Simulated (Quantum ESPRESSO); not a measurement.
# Band extrema and thermoelectric coefficients of AlN (6H polytype, cell built by hand), part 2 of 7

Wanted: the gap, valleys, effective masses and constant-relaxation-time transport of AlN (6H polytype, cell built by hand).

Quantum ESPRESSO 7.5; DFT PBEsol, scalar-relativistic, plane waves, GBRV ultrasoft pseudopotentials.

So far, gap on the ground-state mesh (eV): step 2 (a first look on a coarse mesh) 3.67.

**3. Relaxing the structure**

Band edges move by tens of meV for each per cent of volume, so cell and ions are relaxed before anything is read from the bands.

File relax.in:

```
 &control
    calculation='vc-relax',
    prefix='x',
    outdir='./tmp',
    pseudo_dir='./pseudo',
    tprnfor=.true.,
    tstress=.true.,
    forc_conv_thr=2.0d-05,
    etot_conv_thr=1.0d-07,
    nstep=40,
 /
 &system
    ibrav=0,
    nat=12,
    ntyp=2,
    ecutwfc=45.0,
    ecutrho=270.0,
    occupations='fixed',
    nbnd=26,
 /
 &electrons
    conv_thr=1.0d-11,
    mixing_beta=0.7,
    electron_maxstep=100,
 /
 &ions
 /
 &cell
    press_conv_thr=0.1,
 /
ATOMIC_SPECIES
 Al     26.9815  Al.upf
 N      14.0070  N.upf
CELL_PARAMETERS angstrom
     3.112000000    0.000000000    0.000000000
    -1.556000000    2.695071000    0.000000000
     0.000000000    0.000000000   15.245624000
ATOMIC_POSITIONS crystal
 Al     0.000000000   0.000000000   0.000000000
 Al     0.333333000   0.666667000   0.166667000
 Al     0.666667000   0.333333000   0.333333000
 Al     0.000000000   0.000000000   0.500000000
 Al     0.666667000   0.333333000   0.666667000
 Al     0.333333000   0.666667000   0.833333000
 N      0.000000000   0.000000000   0.125000000
 N      0.333333000   0.666667000   0.291667000
 N      0.666667000   0.333333000   0.458333000
 N      0.000000000   0.000000000   0.625000000
 N      0.666667000   0.333333000   0.791667000
 N      0.333333000   0.666667000   0.958333000
K_POINTS automatic
 9 9 2 0 0 0
```

Started as:

```console
> OMP_NUM_THREADS=1 mpirun -n 4 pw.x -nk 4 -in relax.in > relax.out
```

What it wrote:

```text
[banner, memory and clock lines left out]
Program PWSCF v.7.5

     Message from routine setup:
     using ibrav=0 with symmetry is DISCOURAGED, use correct ibrav instead

     G-vector sticks info

     bravais-lattice index     =            0
     lattice parameter (alat)  =       5.8808  a.u.
     unit-cell volume          =     862.8824 (a.u.)^3
     number of atoms/cell      =           12
     number of atomic types    =            2
     number of electrons       =        48.00
     number of Kohn-Sham states=           26
     kinetic-energy cutoff     =      45.0000  Ry
     charge density cutoff     =     270.0000  Ry
     scf convergence threshold =      1.0E-11
     mixing beta               =       0.7000
     number of iterations used =            8  plain     mixing
     energy convergence thresh.=      1.0E-07
     force convergence thresh. =      2.0E-05
     press convergence thresh. =      1.0E-01
     Exchange-correlation= SLA  PW   PSX  PSC
                           (   1   4  10   8   0   0   0)
     nstep                     =           40

     celldm(1)=   5.880828  celldm(2)=   0.000000  celldm(3)=   0.000000
     celldm(4)=   0.000000  celldm(5)=   0.000000  celldm(6)=   0.000000

     crystal axes: (cart. coord. in units of alat)
               a(1) = (   1.000000   0.000000   0.000000 )
               a(2) = (  -0.500000   0.866025   0.000000 )
               a(3) = (   0.000000   0.000000   4.898979 )

     reciprocal axes: (cart. coord. in units 2 pi/alat)
               b(1) = (  1.000000  0.577350 -0.000000 )
               b(2) = (  0.000000  1.154701  0.000000 )
               b(3) = (  0.000000 -0.000000  0.204124 )

     PseudoPot. # 1 for Al read from file:
     ./pseudo/Al.upf
     Pseudo is Ultrasoft + core correction, Zval =  3.0
     Using radial grid of  893 points,  3 beta functions with:
                l(1) =   0
                l(2) =   1
                l(3) =   2
     Q(r) pseudized with  8 coefficients,  rinner =    0.900   0.900   0.900
                                                       0.900   0.900

     PseudoPot. # 2 for N  read from file:
     ./pseudo/N.upf
     Pseudo is Ultrasoft + core correction, Zval =  5.0
     Using radial grid of  729 points,  4 beta functions with:
                l(1) =   0
                l(2) =   0
                l(3) =   1
                l(4) =   1
     Q(r) pseudized with  8 coefficients,  rinner =    0.900   0.900   0.900

     atomic species   valence    mass     pseudopotential
     Al                3.00    26.98150     Al( 1.00)
     N                 5.00    14.00700     N ( 1.00)

     12 Sym. Ops. (no inversion) found ( 6 have fractional translation)

   Cartesian axes

     site n.     atom                  positions (alat units)
         1        Al     tau(   1) = (   0.0000000   0.0000000   0.0000000  )
         2        Al     tau(   2) = (  -0.0000005   0.5773505   0.8164982  )
         3        Al     tau(   3) = (   0.5000005   0.2886748   1.6329915  )
         4        Al     tau(   4) = (   0.0000000   0.0000000   2.4494897  )
         5        Al     tau(   5) = (   0.5000005   0.2886748   3.2659879  )
         6        Al     tau(   6) = (  -0.0000005   0.5773505   4.0824812  )
         7        N      tau(   7) = (   0.0000000   0.0000000   0.6123724  )
         8        N      tau(   8) = (  -0.0000005   0.5773505   1.4288706  )
         9        N      tau(   9) = (   0.5000005   0.2886748   2.2453639  )
        10        N      tau(  10) = (   0.0000000   0.0000000   3.0618621  )
        11        N      tau(  11) = (   0.5000005   0.2886748   3.8783604  )
        12        N      tau(  12) = (  -0.0000005   0.5773505   4.6948537  )

     number of k points=    24
                       cart. coord. in units 2pi/alat
        k(    1) = (   0.0000000   0.0000000   0.0000000), wk =   0.0123457
        k(    2) = (   0.0000000   0.0000000  -0.1020621), wk =   0.0123457
        k(    3) = (   0.0000000   0.1283001   0.0000000), wk =   0.0740741
        k(    4) = (   0.0000000   0.1283001  -0.1020621), wk =   0.0740741
        k(    5) = (   0.0000000   0.2566001   0.0000000), wk =   0.0740741
        k(    6) = (   0.0000000   0.2566001  -0.1020621), wk =   0.0740741
        k(    7) = (   0.0000000   0.3849002   0.0000000), wk =   0.0740741
        k(    8) = (   0.0000000   0.3849002  -0.1020621), wk =   0.0740741
        k(    9) = (   0.0000000   0.5132003   0.0000000), wk =   0.0740741
        k(   10) = (   0.0000000   0.5132003  -0.1020621), wk =   0.0740741
        k(   11) = (   0.1111111   0.1924501   0.0000000), wk =   0.0740741
        k(   12) = (   0.1111111   0.1924501  -0.1020621), wk =   0.0740741
        k(   13) = (   0.1111111   0.3207502   0.0000000), wk =   0.1481481
        k(   14) = (   0.1111111   0.3207502  -0.1020621), wk =   0.1481481
        k(   15) = (   0.1111111   0.4490502   0.0000000), wk =   0.1481481
        k(   16) = (   0.1111111   0.4490502  -0.1020621), wk =   0.1481481
[...]
Dense  grid:    64843 G-vectors     FFT dimensions: (  32,  32, 160)

     Smooth grid:    35403 G-vectors     FFT dimensions: (  25,  25, 128)

     Initial potential from superposition of free atoms

     starting charge      47.9858, renormalised to      48.0000
     Starting wfcs are   48 randomized atomic wfcs

     per-process dynamical memory:    59.7 Mb

     Self-consistent Calculation

     iteration #  1     ecut=    45.00 Ry     beta= 0.70
     Davidson diagonalization with overlap
     ethr =  1.00E-02,  avg # of iterations =  2.2

     total energy              =    -160.33911330 Ry
     estimated scf accuracy    <       3.43655970 Ry

     iteration #  2     ecut=    45.00 Ry     beta= 0.70
     Davidson diagonalization with overlap
     ethr =  7.16E-03,  avg # of iterations =  2.2

     total energy              =    -161.50004646 Ry
     estimated scf accuracy    <       2.23577957 Ry

     iteration #  3     ecut=    45.00 Ry     beta= 0.70
     Davidson diagonalization with overlap
     ethr =  4.66E-03,  avg # of iterations =  2.0

     total energy              =    -161.78991979 Ry
     estimated scf accuracy    <       0.03979722 Ry

     iteration #  4     ecut=    45.00 Ry     beta= 0.70
     Davidson diagonalization with overlap
     ethr =  8.29E-05,  avg # of iterations =  5.5

     total energy              =    -161.81528133 Ry
     estimated scf accuracy    <       0.04223855 Ry

     iteration #  5     ecut=    45.00 Ry     beta= 0.70
     Davidson diagonalization with overlap
     ethr =  8.29E-05,  avg # of iterations =  1.4

[...]
l(1) =   0
                l(2) =   0
                l(3) =   1
                l(4) =   1
     Q(r) pseudized with  8 coefficients,  rinner =    0.900   0.900   0.900

     atomic species   valence    mass     pseudopotential
     Al                3.00    26.98150     Al( 1.00)
     N                 5.00    14.00700     N ( 1.00)

     12 Sym. Ops. (no inversion) found ( 6 have fractional translation)

   Cartesian axes

     site n.     atom                  positions (alat units)
         1        Al     tau(   1) = (  -0.0000000  -0.0000000   0.0006171  )
         2        Al     tau(   2) = (  -0.0000005   0.5754904   0.8058263  )
         3        Al     tau(   3) = (   0.4983895   0.2877447   1.6177075  )
         4        Al     tau(   4) = (  -0.0000000  -0.0000000   2.4293051  )
         5        Al     tau(   5) = (   0.4983895   0.2877447   3.2345143  )
         6        Al     tau(   6) = (  -0.0000005   0.5754904   4.0463955  )
         7        N      tau(   7) = (   0.0000000  -0.0000000   0.6086540  )
         8        N      tau(   8) = (  -0.0000005   0.5754904   1.4171875  )
         9        N      tau(   9) = (   0.4983895   0.2877447   2.2288995  )
        10        N      tau(  10) = (   0.0000000   0.0000000   3.0373420  )
        11        N      tau(  11) = (   0.4983895   0.2877447   3.8458755  )
        12        N      tau(  12) = (  -0.0000005   0.5754904   4.6575875  )

     number of k points=    24
                       cart. coord. in units 2pi/alat
[...]
k(   17) = (   0.1114703   0.5792165  -0.0000000), wk =   0.0740741
        k(   18) = (   0.1114703   0.5792165  -0.1029362), wk =   0.0740741
        k(   19) = (   0.2229405   0.3861443  -0.0000000), wk =   0.0740741
        k(   20) = (   0.2229405   0.3861443  -0.1029362), wk =   0.0740741
        k(   21) = (   0.2229405   0.5148591  -0.0000000), wk =   0.1481481
        k(   22) = (   0.2229405   0.5148591  -0.1029362), wk =   0.1481481
        k(   23) = (   0.3344108   0.5792165  -0.0000000), wk =   0.0246914
        k(   24) = (   0.3344108   0.5792165  -0.1029362), wk =   0.0246914

     Dense  grid:    63845 G-vectors     FFT dimensions: (  32,  32, 150)

     Smooth grid:    34693 G-vectors     FFT dimensions: (  25,  25, 128)

     Initial potential from superposition of free atoms

     starting charge      47.9858, renormalised to      48.0000
     Starting wfcs are   48 randomized atomic wfcs

     per-process dynamical memory:    63.7 Mb

     Self-consistent Calculation

[...]
c_bands:  1 eigenvalues not converged
[...]
total energy              =    -161.81552711 Ry
[...]
iteration # 13     ecut=    45.00 Ry     beta= 0.70
     Davidson diagonalization with overlap
     ethr =  2.34E-11,  avg # of iterations =  3.1

     total energy              =    -161.81552712 Ry
     estimated scf accuracy    <       0.00000002 Ry

     iteration # 14     ecut=    45.00 Ry     beta= 0.70
     Davidson diagonalization with overlap
     ethr =  2.34E-11,  avg # of iterations =  2.0

     total energy              =    -161.81552712 Ry
     estimated scf accuracy    <          5.7E-11 Ry

     iteration # 15     ecut=    45.00 Ry     beta= 0.70
     Davidson diagonalization with overlap
     ethr =  1.19E-13,  avg # of iterations =  5.1

     total energy              =    -161.81552712 Ry
     estimated scf accuracy    <          1.9E-10 Ry

     iteration # 16     ecut=    45.00 Ry     beta= 0.70
     Davidson diagonalization with overlap
     ethr =  1.19E-13,  avg # of iterations =  2.0

     total energy              =    -161.81552712 Ry
     estimated scf accuracy    <          1.1E-11 Ry

     iteration # 17     ecut=    45.00 Ry     beta= 0.70
     Davidson diagonalization with overlap
     ethr =  1.00E-13,  avg # of iterations =  2.0

     total energy              =    -161.81552712 Ry
     estimated scf accuracy    <          1.1E-12 Ry

     iteration # 18     ecut=    45.00 Ry     beta= 0.70
     Davidson diagonalization with overlap
     ethr =  1.00E-13,  avg # of iterations =  1.0

     total energy              =    -161.81552712 Ry
     estimated scf accuracy    <          6.7E-13 Ry

     iteration # 19     ecut=    45.00 Ry     beta= 0.70
     Davidson diagonalization with overlap
     ethr =  1.00E-13,  avg # of iterations =  1.0

     total energy              =    -161.81552712 Ry
     estimated scf accuracy    <          1.4E-13 Ry

     iteration # 20     ecut=    45.00 Ry     beta= 0.70
     Davidson diagonalization with overlap
     ethr =  1.00E-13,  avg # of iterations =  1.0

     End of self-consistent calculation

          k = 0.0000 0.0000 0.0000 (  4345 PWs)   bands (ev):

[...]
k =-0.0000-0.0000-0.1029 (  4368 PWs)   bands (ev):

[...]
k = 0.1115 0.5792-0.0000 (  4336 PWs)   bands (ev):

[...]
10.9634  11.4682

          k = 0.1115 0.5792-0.1029 (  4336 PWs)   bands (ev):

[...]
11.1682  11.1682

          k = 0.2229 0.3861-0.0000 (  4348 PWs)   bands (ev):

[...]
12.5650  12.7579

          k = 0.2229 0.3861-0.1029 (  4320 PWs)   bands (ev):

[...]
12.6701  12.6701

          k = 0.2229 0.5149-0.0000 (  4313 PWs)   bands (ev):

[...]
11.9076  12.3638

          k = 0.2229 0.5149-0.1029 (  4314 PWs)   bands (ev):

[...]
2.1596   2.1596   2.4782   2.4782   3.4613   3.4613   3.8311   3.8311
     4.4084   4.4084   4.7957   4.7957   5.5481   5.5481   5.9114   5.9114
    12.1249  12.1249

          k = 0.3344 0.5792-0.0000 (  4314 PWs)   bands (ev):

    -5.6629  -5.6629  -5.5886  -5.5878  -5.5613  -5.5613   2.0659   2.0675
     2.0675   2.3998   2.5985   2.5985   2.7779   2.7779   3.0479   3.8050
     3.9203   3.9203   4.9426   4.9426   5.1218   5.6855   5.7977   5.7977
    12.4482  12.4483

          k = 0.3344 0.5792-0.1029 (  4320 PWs)   bands (ev):

    -5.6629  -5.6629  -5.5882  -5.5882  -5.5613  -5.5613   2.1362   2.1362
     2.1937   2.1937   2.3507   2.3507   3.0876   3.0876   3.4293   3.4293
     3.7002   3.7002   5.1175   5.1175   5.4383   5.4383   5.7090   5.7090
    12.4852  12.4852

     highest occupied, lowest unoccupied level (ev):     6.8436   10.6411

!    total energy              =    -161.81552712 Ry
     estimated scf accuracy    <          1.9E-14 Ry

     The total energy is the sum of the following terms:
     one-electron contribution =      -6.37000773 Ry
     hartree contribution      =      33.66083093 Ry
     xc contribution           =     -58.70135781 Ry
     ewald contribution        =    -130.40499251 Ry

     convergence has been achieved in  20 iterations

     Forces acting on atoms (cartesian axes, Ry/au):

[...]
atom    5 type  1   force =     0.00000000    0.00000000    0.00001342
     atom    6 type  1   force =    -0.00000000    0.00000000    0.00000060
     atom    7 type  2   force =     0.00000000    0.00000000   -0.00001221
     atom    8 type  2   force =     0.00000000    0.00000000    0.00000201
     atom    9 type  2   force =     0.00000000    0.00000000    0.00000606
     atom   10 type  2   force =    -0.00000000   -0.00000000   -0.00001221
     atom   11 type  2   force =     0.00000000    0.00000000    0.00000201
     atom   12 type  2   force =    -0.00000000   -0.00000000    0.00000606

     Total force =     0.000031     Total SCF correction =     0.000000

     Computing stress (Cartesian axis) and pressure

          total   stress  (Ry/bohr**3)                   (kbar)     P=        0.11
   0.00000059  -0.00000000  -0.00000000            0.09       -0.00       -0.00
  -0.00000000   0.00000059  -0.00000000           -0.00        0.09       -0.00
  -0.00000000  -0.00000000   0.00000105           -0.00       -0.00        0.15

     XML data file, charge density, pseudopotentials, collected wavefunctions
```

It took 2.2 min on 4 MPI ranks of Arm Neoverse V1, shared host; peak memory 0.11 GiB; 8.7 min of CPU time.

Relaxation path:

```
step  energy less that of the first step (eV)  largest force (eV/Å)  volume (Å³)
   1                                   0.0000                0.2197       127.87
   2                                  -0.0205                0.1164       125.98
   3                                  -0.0219                0.0698       125.90
   4                                  -0.0228                0.0200       125.93
   5                                  -0.0229                0.0040       125.96
   6                                  -0.0229                0.0020       125.96
   7                                  -0.0229                0.0009       125.97
   8                                  -0.0229                0.0004       125.96
   9                                  -0.0223                0.0003       125.96
```

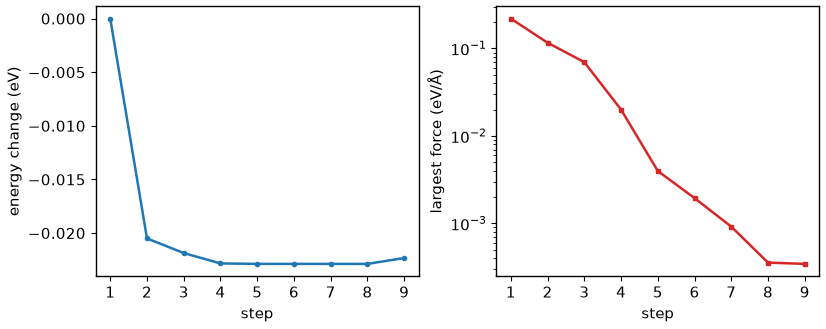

Energy and largest force along the relaxation.

```
conventional cell, symmetrised  before   after  change
                         a (Å)   3.112   3.102  -0.3 %
                         b (Å)   3.112   3.102  -0.3 %
                         c (Å)  15.246  15.116  -0.8 %
              volume (Å³/atom)   10.66   10.50  -1.5 %
```

The atoms that moved most (Å, as changes of fractional coordinates times the final cell):

```
atom     dx     dy      dz  length
 Al2  0.000  0.000  -0.012   0.012
 Al5  0.000  0.000  -0.012   0.012
 N12  0.000  0.000   0.008   0.008
  N9  0.000  0.000   0.008   0.008
```

Numbers from this step:

* free energy: -2201.6124 eV
* energy per atom: -183.4677 eV
* volume per atom: 10.50 Å³
* pressure: 0.01100 GPa
* gap on the ground-state mesh: 3.797 eV

The relaxation ends with a largest force of 3.5e-4 eV/Å.

(Part 2 of 7 ends here.)

[Launcher and loader lines and one remark on files are left out of these logs.]

[Logs are printed without paths, hosts, clocks, repeated set-up lines and the standing remarks that a program may print on its own settings, such as how far it seeks lower states.]

[Hosts, paths, dates, database ids (printed as entryN), source tags and the programs' standing remarks are cut or masked in the printed files.]
